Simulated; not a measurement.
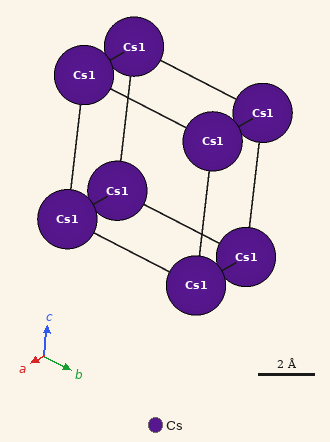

Fig. 1: The structure as given in the input (spheres-only view of the cell of the calculation, seen slightly off an axis; atoms are numbered from 1 in the order of the input).

# Cs: single-point calculation

- system: Cs (Im-3m, 1 atom in the cell)
- method: DFT PBE, scalar-relativistic, plane waves, PAW, no spin polarisation

Figures and captions count atoms from 1; the log counts them from 0 in places.

### Input file
```yaml
crystal:
  lattice:
    - [-3.025, 3.025, 3.025]
    - [3.025, -3.025, 3.025]
    - [3.025, 3.025, -3.025]
  atoms:
    - { symbol: Cs, position: [0.0, 0.0, 0.0] }
basis:
  ecutwfc: 600
  ecutrho_ratio: 5
kpoints:
  mp_grid: { grid: [6, 6, 6] }
hamiltonian:
  xc: pbe
scf:
  occupations: { method: gaussian, width: 0.05 }
output:
  forces: true
  stress: true
  eigenvalues: true
```

Run on 4 threads of an Arm (aarch64) CPU, shared host.

### Output
```
Engine: dft, aarch64-unknown-linux-gnu
Pseudopotentials: kind: paw
Pseudopotential: Cs, paw, valence charge 9, recommended cutoff 420 eV (normal), Cs.paw
Functional definition: PBE
  parameter kappa = 0.804
  parameter beta = 0.06672455060314922
  exchange = pbe_x(kappa = kappa, mu = beta*pi^2/3)
  correlation = pbe_c(beta = beta)
Crystal: 1 atoms, lattice volume = 110.723 Å³
Basis set: ecut = 600 eV, 3781 PW (Γ), exchange–correlation on 96×96×96 points (8 copies of the dense FFT grid, shifted against one another)
Bands: 9, of which v1, the nominal top of the filled ones, is band 5 counted from 1 (4 counted from 0)
Symmetry: 48 space group operations
Space group: Im-3m (ITA 229), of the structure as read, at distance tolerance 4.8e-5 Å
k-points: 16 of 216
Non-local potential: Cs, projectors of the file, l = 0: 3, l = 1: 2, l = 2: 2, l = 3: 2
PAW form: soft (Blöchl's): semilocal exchange-correlation on the pseudo side does not see the compensation charge
PAW one-centre angular grid: Cs, 194 points (default); XC on 64 Gauss nodes
Initial density: superposition of atomic densities (neutral atoms: chi_scale 0, normalization atom), corrected by the library's trained network
Initial wavefunctions: pseudopotential atomic-orbital guess
Functional: x = pbe(κ = 0.804, μ = 0.2195149727645171), c = pbe(β = 0.06672455060314922)
SCF iter   1: F=—  HF=-5670.747610 eV  |F-HF|=—  |Δ(HF+E_count)|=         —  Δρ=2.40e-4  dr2=4.82e-5  ethr=1.77e-3  ⟨swp⟩=6.1  Hψ=1216  notcnv=0
preconditioner: auto → none  [insulator: Δε(μ)=0.120 eV  Ē_g=2.785 eV  σ=0.050 eV  W_gap=0.54  n_scr=12 (ndim 8)  ℏωp=3.5 eV  f_vac=0.000  D(μ)=5.42/eV (n_scr^D=54)  ε∞_Penn≈2.6]
SCF iter   2: F=—  HF=-5670.747923 eV  |F-HF|=—  |Δ(HF+E_count)|=   3.13e-4  Δρ=1.27e-4  dr2=2.11e-5  ethr=5.36e-7  ⟨swp⟩=3.4  Hψ=401  notcnv=0
SCF iter   3: F=—  HF=-5670.747939 eV  |F-HF|=—  |Δ(HF+E_count)|=   1.61e-5  Δρ=3.33e-5  dr2=2.74e-6  ethr=2.35e-7  ⟨swp⟩=2.0  Hψ=210  notcnv=0
SCF iter   4: F=—  HF=-5670.747939 eV  |F-HF|=—  |Δ(HF+E_count)|=   5.72e-7  Δρ=1.04e-5  dr2=1.34e-7  ethr=3.04e-8  ⟨swp⟩=2.7  Hψ=206  notcnv=0
iter 5 did not close the SCF: its close was put off for the readings that it lacked (scf_convergence_deferred on its scf_iter line)
SCF iter   5: F=-5670.747939 eV  HF=-5670.747939 eV  |F-HF|=1.34e-8  |Δ(HF+E_count)|=   9.27e-8  Δρ=4.46e-6  dr2=2.88e-8  ethr=1.49e-9  ⟨swp⟩=2.4  Hψ=209  notcnv=0
SCF iter   6: F=-5670.747939 eV  HF=-5670.747939 eV  |F-HF|=8.19e-12  |Δ(HF+E_count)|=   1.91e-8  Δρ=1.39e-7  dr2=2.90e-11  ethr=3.20e-10  ⟨swp⟩=4.0  Hψ=586  notcnv=0
SCF 1 converged in 6 iterations: F = -5670.747939 eV  dr2 = 2.90e-11
  greatest PAW one-centre occupation: 0.930 electrons in one spin orbital (limit 2), on the Cs atom at site 0 (counted from 0), in its partial waves of l = 0
SCF converged after 6 iterations
Free energy (F): -5670.747939 eV
Harris-Foulkes:  -5670.747939 eV  (|F-HF|=8.19e-12)
Internal energy: -5670.741168 eV  (E = F + TS)
E sigma→0 (E₀):  -5670.744554 eV
Entropy (-TS):   -0.006771 eV (-6.771 meV/atom)
Fermi energy:    2.410611 eV
--- Per-component energies (eV) ---
  E_band       = -90.493527
  E_kinetic    = 140.850207
  E_local      = -386.523634  (includes V_loc(G=0)·N_el)
  E_nonlocal   = 30.237894
  E_hartree    = 135.192766
  E_xc         = -172.929832
  E_vxc        = -124.614145  (∫ρ·V_xc dr)
  E_paw        = -5066.767132  (= ΣΔE_a)
  E_vpaw       = -20.829269  (= ΣTr[D̂ρ^β])
  E_aug_tail   = 0.000000  (compensation charges beyond the density's cutoff)
  E_ewald      = -350.801437
  E_smearing   = -0.006771  (= −TS)
  E_closure    = 0.000000  (closes the sum)
  Σ components = -5670.747939   (vs F -5670.747939, Δ=0.00e0)
--- Forces (eV/Å), atoms counted from 1 ---
  atom   1  Cs    -0.00000000     0.00000000    -0.00000000
  max |Σ_I F_I| component: 1.40e-31 eV/Å
--- Stress (GPa, compression-positive) ---
        0.126351      -0.000000      -0.000000
        0.000000       0.126351       0.000000
       -0.000000       0.000000       0.126351
  P = ⅓ Tr σ = 0.1264 GPa (1.264 kbar)
--- Band table (eV; the first three rows and the last of 16) ---
  k-point 0: bands = ["-21.4378", "-8.1770", "-8.1770", "-8.1770", "0.6778", "4.9085", "4.9085", "4.9085", "5.7953"]
  k-point 1: bands = ["-21.4358", "-8.2173", "-8.1900", "-8.1771", "0.9896", "4.5416", "4.6122", "5.2232", "5.5579"]
  k-point 2: bands = ["-21.4318", "-8.2954", "-8.2158", "-8.1772", "1.7823", "3.7507", "4.1958", "5.7300", "5.8897"]
  k-point 15: bands = ["-21.4235", "-8.2878", "-8.2878", "-8.2878", "3.0098", "3.0098", "5.4839", "5.4839", "5.4839"]
```

### Key numbers

```json
{"quantity": "outcome", "value": "converged"}
{"quantity": "space group (tolerance 0.01 Å)", "value": "Im-3m (229)"}
{"quantity": "electrons treated", "value": "9"}
{"quantity": "free energy", "value": "−5670.7479 eV"}
{"quantity": "Fermi energy", "value": "2.411 eV"}
{"quantity": "pressure", "value": "0.13 GPa"}
{"quantity": "largest force (length of the vector)", "value": "under 0.001 eV/Å"}
{"quantity": "wall time", "value": "0.68 s (CPU time 1.9 s)"}
{"quantity": "peak memory", "value": "0.48 GiB"}
```
